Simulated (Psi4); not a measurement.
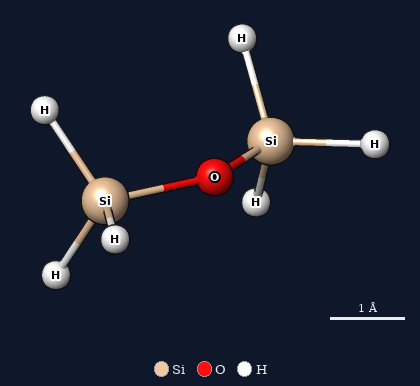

Fig. 1: The structure (ball-and-stick view, seen at a tilt).

## Si2H6O: single-point calculation

System: Si2H6O, SMILES [SiH3]O[SiH3].
Method: MP2/def2-SVP, RHF (Psi4 1.11).

**Input file (calc.in)**
```
memory 1600 mb

molecule mol {
  0 1
  Si    -0.539944     0.908435    -0.818417
  O      0.425550     0.090990    -0.245380
  Si     0.775570    -1.038810     0.881750
  H     -1.616924     0.082355    -1.424557
  H      0.109706     1.728195    -1.869117
  H     -1.135824     1.798535     0.212433
  H      2.224270    -1.343130     0.800010
  H     -0.009310    -2.275600     0.628780
  H      0.448290    -0.527870     2.238910
  symmetry c1
}

set basis def2-SVP
set num_frozen_docc 11

energy('mp2')
print_variables()
```

Hardware: 1 thread of Intel Xeon (Granite Rapids), 64 GiB of memory available, shared host.

Launched with:
```bash
psi4 -n 1 calc.in calc.out
```

**What the program printed**
```
Psi4 1.11 release

    SCF Algorithm Type (re)set to DF.

   => Loading Basis Set <=

    Name: DEF2-SVP
    Role: ORBITAL
    Keyword: BASIS

         ---------------------------------------------------------
                                   SCF
                              RHF Reference
                        1 Threads,   1525 MiB Core
         ---------------------------------------------------------

  ==> Geometry <==

    Molecular point group: c1
    Full point group: C1

    Geometry (in Angstrom), charge = 0, multiplicity = 1:

       Center              X                  Y                   Z               Mass
    ------------   -----------------  -----------------  -----------------  -----------------
         SI          -0.711993103472     0.943486098472    -0.798391267268    27.976926534650
         O            0.253500896528     0.126041098472    -0.225354267268    15.994914619570
         SI           0.603520896528    -1.003758901528     0.901775732732    27.976926534650
         H           -1.788973103472     0.117406098472    -1.404531267268     1.007825032230
         H           -0.062343103472     1.763246098472    -1.849091267268     1.007825032230
         H           -1.307873103472     1.833586098472     0.232458732732     1.007825032230
         H            2.052220896528    -1.308078901528     0.820035732732     1.007825032230
         H           -0.181359103472    -2.240548901528     0.648805732732     1.007825032230
         H            0.276240896528    -0.492818901528     2.258935732732     1.007825032230

  Running in c1 symmetry.

  Rotational constants: A =      1.20723  B =      0.11492  C =      0.11326 [cm^-1]
  Rotational constants: A =  36191.84019  B =   3445.29953  C =   3395.31830 [MHz]
  Nuclear repulsion =  169.660261054992759

  Charge       = 0
  Multiplicity = 1
  Electrons    = 42
  Nalpha       = 21
  Nbeta        = 21

  ==> Algorithm <==

  SCF Algorithm Type is DF.
  DIIS enabled.
  MOM disabled.
  Fractional occupation disabled.
  Guess Type is SAD.
  Energy threshold   = 1.00e-08
  Density threshold  = 1.00e-08
  Integral threshold = 1.00e-12

  ==> Primary Basis <==

  Basis Set: DEF2-SVP
    Blend: DEF2-SVP
    Number of shells: 40
    Number of basis functions: 80
    Number of Cartesian functions: 83
    Spherical Harmonics?: true
    Max angular momentum: 2

   => Loading Basis Set <=

    Name: (DEF2-SVP AUX)
    Role: JKFIT
    Keyword: DF_BASIS_SCF

  ==> Integral Setup <==

  DFHelper Memory: AOs need 0.023 GiB; user supplied 1.118 GiB.
  SCF_SUBTYPE=INCORE selected. In-core MEM_DF algorithm will be used.
  Using in-core AOs.

  ==> MemDFJK: Density-Fitted J/K Matrices <==

    J tasked:                   Yes
    K tasked:                   Yes
    wK tasked:                   No
    Memory [MiB]:              1144
    Algorithm:                 Core
    Schwarz Cutoff:           1E-12
    Mask sparsity (%):       1.5938
    Fitting Condition:        1E-10

   => Auxiliary Basis Set <=

  Basis Set: (DEF2-SVP AUX)
    Blend: DEF2-UNIVERSAL-JKFIT
    Number of shells: 137
    Number of basis functions: 441
    Number of Cartesian functions: 523
    Spherical Harmonics?: true
    Max angular momentum: 4

  Minimum eigenvalue in the overlap matrix is 8.2593445552E-03.
  Reciprocal condition number of the overlap matrix is 1.7545253517E-03.
    Using symmetric orthogonalization.

  ==> Pre-Iterations <==

  SCF Guess: Superposition of Atomic Densities via on-the-fly atomic UHF (no occupation information).

   -------------------------
    Irrep   Nso     Nmo
   -------------------------
     A         80      80
   -------------------------
    Total      80      80
   -------------------------

  ==> Iterations <==

                           Total Energy        Delta E     RMS |[F,P]|

   @DF-RHF iter SAD:  -655.62084474345568   -6.55621e+02   0.00000e+00
   @DF-RHF iter   1:  -655.88939337359000   -2.68549e-01   5.45030e-03 DIIS/ADIIS
   @DF-RHF iter   2:  -655.95603401048652   -6.66406e-02   3.38015e-03 DIIS/ADIIS
   @DF-RHF iter   3:  -655.98328794851432   -2.72539e-02   4.17476e-04 DIIS/ADIIS
   @DF-RHF iter   4:  -655.98442740812743   -1.13946e-03   4.75309e-05 DIIS
   @DF-RHF iter   5:  -655.98444699968536   -1.95916e-05   1.21692e-05 DIIS
   @DF-RHF iter   6:  -655.98444811749869   -1.11781e-06   2.36567e-06 DIIS
   @DF-RHF iter   7:  -655.98444815557230   -3.80736e-08   5.02602e-07 DIIS
   @DF-RHF iter   8:  -655.98444815759831   -2.02601e-09   8.78164e-08 DIIS
   @DF-RHF iter   9:  -655.98444815767016   -7.18501e-11   1.61754e-08 DIIS
   @DF-RHF iter  10:  -655.98444815767277   -2.61480e-12   3.88913e-09 DIIS
  Energy and wave function converged.

  ==> Post-Iterations <==

    Orbital Energies [Eh]
    ---------------------

    Doubly Occupied:

       1A    -68.806027     2A    -68.749475     3A    -20.558622
       4A     -6.172382     5A     -6.129976     6A     -4.284240
       7A     -4.282464     8A     -4.282430     9A     -4.246089
      10A     -4.237383    11A     -4.237373    12A     -1.403265
      13A     -0.844177    14A     -0.685608    15A     -0.646625
      16A     -0.640575    17A     -0.606711    18A     -0.493992
      19A     -0.493548    20A     -0.443010    21A     -0.442076

    Virtual:

      22A      0.136494    23A      0.190758    24A      0.195254
      25A      0.202480    26A      0.231224    27A      0.239584
      28A      0.245060    29A      0.290286    30A      0.322667
      31A      0.420391    32A      0.430968    33A      0.437670
      34A      0.485166    35A      0.501061    36A      0.583096
      37A      0.600869    38A      0.634293    39A      0.647841
      40A      0.676914    41A      0.730145    42A      0.744678
      43A      0.761137    44A      0.790698    45A      0.791603
      46A      0.835543    47A      0.889099    48A      1.109617
      49A      1.140004    50A      1.171964    51A      1.175351
      52A      1.181526    53A      1.403729    54A      1.407888
      55A      1.422966    56A      1.567109    57A      1.619726
      58A      1.651892    59A      1.685274    60A      1.749419
      61A      1.806360    62A      1.870639    63A      1.877627
      64A      1.956265    65A      1.964747    66A      1.970952
      67A      2.012291    68A      2.019022    69A      2.065969
      70A      2.272300    71A      2.343446    72A      2.441618
      73A      2.463412    74A      2.483996    75A      2.493856
      76A      3.034797    77A      3.037587    78A      3.192485
      79A      3.396579    80A      3.680461

    Final Occupation by Irrep:
              A
    DOCC [    21 ]
    NA   [    21 ]
    NB   [    21 ]

  @DF-RHF Final Energy:  -655.98444815767277

   => Energetics <=

    Nuclear Repulsion Energy =            169.6602610549927590
    One-Electron Energy =               -1245.9173296492597274
    Two-Electron Energy =                 420.2726204365941953
    Total Energy =                       -655.9844481576726594

Computation Completed

Properties will be evaluated at   0.000000,   0.000000,   0.000000 [a0]

Properties computed using the SCF density matrix

 Multipole Moments:

 ------------------------------------------------------------------------------------
     Multipole            Electronic (a.u.)      Nuclear  (a.u.)        Total (a.u.)
 ------------------------------------------------------------------------------------

 L = 1.  Multiply by 2.5417464519 to convert [e a0] to [Debye]
 Dipole X            :          1.1849390           -0.9499471            0.2349919
 Dipole Y            :         -0.1228568           -0.3074563           -0.4303131
 Dipole Z            :         -0.2676214            0.6635996            0.3959782
 Magnitude           :                                                    0.6302295

 ------------------------------------------------------------------------------------

	total time  =          0 seconds =       0.00 minutes

  //>>>>>>>>>>>>>>>>>>>>>>>>>>>>>>>>>>>//
  //               DFMP2               //
  //<<<<<<<<<<<<<<<<<<<<<<<<<<<<<<<<<<<//

   => Loading Basis Set <=

    Name: (DEF2-SVP AUX)
    Role: RIFIT
    Keyword: DF_BASIS_MP2

	 --------------------------------------------------------
	                          DF-MP2
	      2nd-Order Density-Fitted Moller-Plesset Theory
	              RMP2 Wavefunction,   1 Threads

	 --------------------------------------------------------

   => Auxiliary Basis Set <=

  Basis Set: (DEF2-SVP AUX)
    Blend: DEF2-SVP-RI
    Number of shells: 92
    Number of basis functions: 256
    Number of Cartesian functions: 291
    Spherical Harmonics?: true
    Max angular momentum: 3

	 --------------------------------------------------------
	                 NBF =    80, NAUX =   256
	 --------------------------------------------------------
	   CLASS    FOCC     OCC    AOCC    AVIR     VIR    FVIR
	   PAIRS      11      21      10      59      59       0
	 --------------------------------------------------------

	-----------------------------------------------------------
	 ==================> DF-MP2 Energies <====================
	-----------------------------------------------------------
	 Reference Energy          =    -655.9844481576727730 [Eh]
	 Singles Energy            =      -0.0000000000000000 [Eh]
	 Same-Spin Energy          =      -0.0753643640071199 [Eh]
	 Opposite-Spin Energy      =      -0.3046966995315769 [Eh]
	 Correlation Energy        =      -0.3800610635386968 [Eh]
	 Total Energy              =    -656.3645092212115060 [Eh]
	-----------------------------------------------------------
	 ================> DF-SCS-MP2 Energies <==================
	-----------------------------------------------------------
	 SCS Same-Spin Scale       =       0.3333333333333333 [-]
	 SCS Opposite-Spin Scale   =       1.2000000000000000 [-]
	 SCS Same-Spin Energy      =      -0.0251214546690400 [Eh]
	 SCS Opposite-Spin Energy  =      -0.3656360394378923 [Eh]
	 SCS Correlation Energy    =      -0.3907574941069323 [Eh]
	 SCS Total Energy          =    -656.3752056517796518 [Eh]
	-----------------------------------------------------------

	total time  =          1 seconds =       0.02 minutes

  Variable Map:
  ----------------------------------------------------------------------------
  "CURRENT CORRELATION ENERGY"           =>      -0.380061063539
  "CURRENT ENERGY"                       =>    -656.364509221212
  "CURRENT REFERENCE ENERGY"             =>    -655.984448157673
  "CUSTOM SCS-MP2 CORRELATION ENERGY"    =>      -0.390757494107
  "CUSTOM SCS-MP2 TOTAL ENERGY"          =>    -656.375205651780
  "DD SOLVATION ENERGY"                  =>       0.000000000000
  "HF KINETIC ENERGY"                    =>     656.522184268195
  "HF POTENTIAL ENERGY"                  =>   -1312.506632425868
  "HF TOTAL ENERGY"                      =>    -655.984448157673
  "HF VIRIAL RATIO"                      =>       1.999180932308
  "MP2 CORRELATION ENERGY"               =>      -0.380061063539
  "MP2 DOUBLES ENERGY"                   =>      -0.380061063539
  "MP2 OPPOSITE-SPIN CORRELATION ENERGY" =>      -0.304696699532
  "MP2 SAME-SPIN CORRELATION ENERGY"     =>      -0.075364364007
  "MP2 SINGLES ENERGY"                   =>      -0.000000000000
  "MP2 TOTAL ENERGY"                     =>    -656.364509221212
  "NUCLEAR REPULSION ENERGY"             =>     169.660261054993
  "ONE-ELECTRON ENERGY"                  =>   -1245.917329649260
  "PCM POLARIZATION ENERGY"              =>       0.000000000000
  "PE ENERGY"                            =>       0.000000000000
  "SCF ITERATION ENERGY"                 =>    -655.984448157673
  "SCF ITERATIONS"                       =>      10.000000000000
  "SCF TOTAL ENERGY"                     =>    -655.984448157673
  "SCS-MP2 CORRELATION ENERGY"           =>      -0.390757494107
  "SCS-MP2 TOTAL ENERGY"                 =>    -656.375205651780
  "TWO-ELECTRON ENERGY"                  =>     420.272620436594

  Array Variable Map:
  ----------------------------------------------------------------------------
  "CURRENT DIPOLE"                       =>       0.234991916036 ... 0.395978160141 1 by 3
  "SCF DIPOLE"                           =>       0.234991916036 ... 0.395978160141 1 by 3
  "SCF TOTAL ENERGIES"                   =>    -655.620844743456 ... -655.984448157673 1 by 11

    Psi4 run time: 0:00:01.03
```

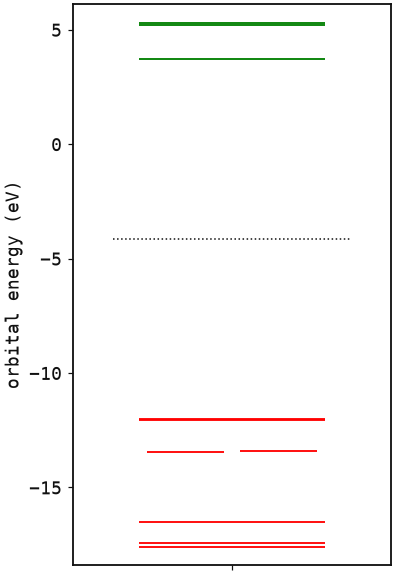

Fig. 2: Orbital energies near the frontier (SCF reference); the dotted line parts filled from empty levels, and levels within 0.02 eV of each other stand side by side. Highest filled −12.03 eV, lowest empty 3.71 eV, 15.74 eV apart.

**Results in brief**

```tsv
quantity	value
outcome	converged
total energy	−656.364509 hartree
SCF energy	−655.984448 hartree
MP2 energy	−656.364509 hartree
correlation energy	−0.380061 hartree
basis functions	80
HOMO of the SCF reference	−12.03 eV
LUMO of the SCF reference	3.71 eV
wall time	2 s
peak memory	0.21 GiB
```
